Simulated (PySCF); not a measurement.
**GeF (charge +1): density, localisation and related maps**

```
atom   x (Å)   y (Å)    z (Å)
  Ge  0.0000  0.0000  -0.3439
   F  0.0000  0.0000   1.3381
```

The calculation used PBE0/jorge-DZP-DKH, spin-free X2C-1e, Gaussian nucleus, at a bond length of 1.682 Å (PySCF 2.14.0).

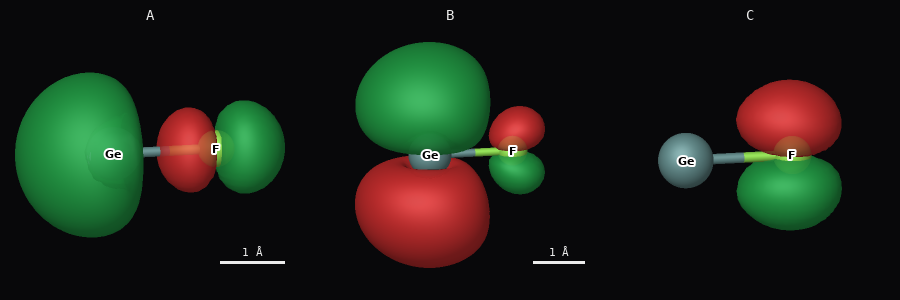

Figure 1. Three frontier orbitals, each drawn at the value that holds 80 % of its norm (green and red are the two phases), in no order; of a degenerate pair one member is drawn.

Question: Name the orbitals and rank them from lowest to highest energy.

Answer: Orbital C: π, occupied, −19.12 eV; mainly on F (95 %).
Orbital A: σ, occupied, −17.89 eV; shared between the atoms (Ge 65 %, F 35 %).
Orbital B: π, empty, −9.91 eV; mainly on Ge (95 %).

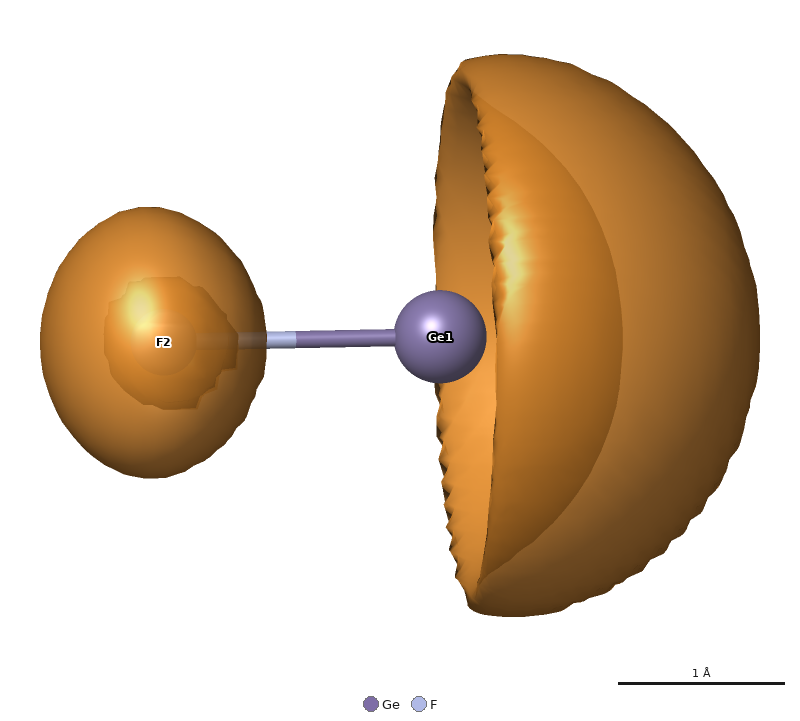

Figure 2. Isosurface of the ELF at 0.75 (orange), seen from one side. Core shells and regions of very low density are left out.

Question: Describe the localisation domains.

Answer: The ELF exceeds this value in one lobe on Ge, pointing away from the bonds (lone pairs) and one region wrapped around F (its valence shell). Along the contacts the grid gives the following. Ge–F (1.68 Å): the ELF peaks at about 0.85 in the valence shell of F, 0.6 Å from its nucleus, and is about 0.25 at the midpoint.

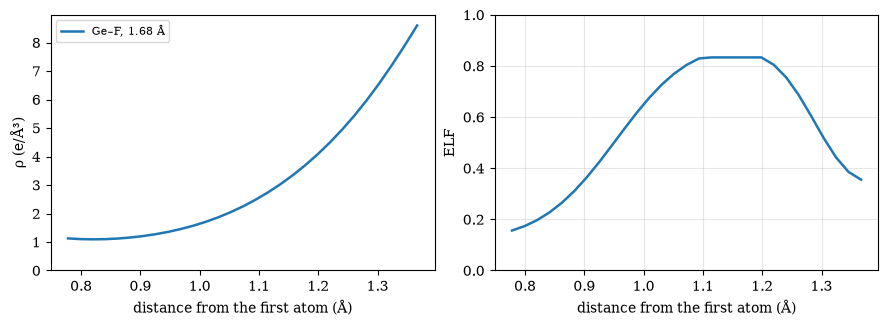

Figure 3. Electron density and electron localisation function along straight lines between neighbouring atoms. The curves leave out the atomic cores.

Question: What can be read from the curves?

Answer: Ge–F (1.68 Å): ρ is about 1.1 e/Å³ halfway; the ELF peaks at about 0.85 in the valence shell of F, 0.6 Å from its nucleus, and is about 0.25 at the midpoint.
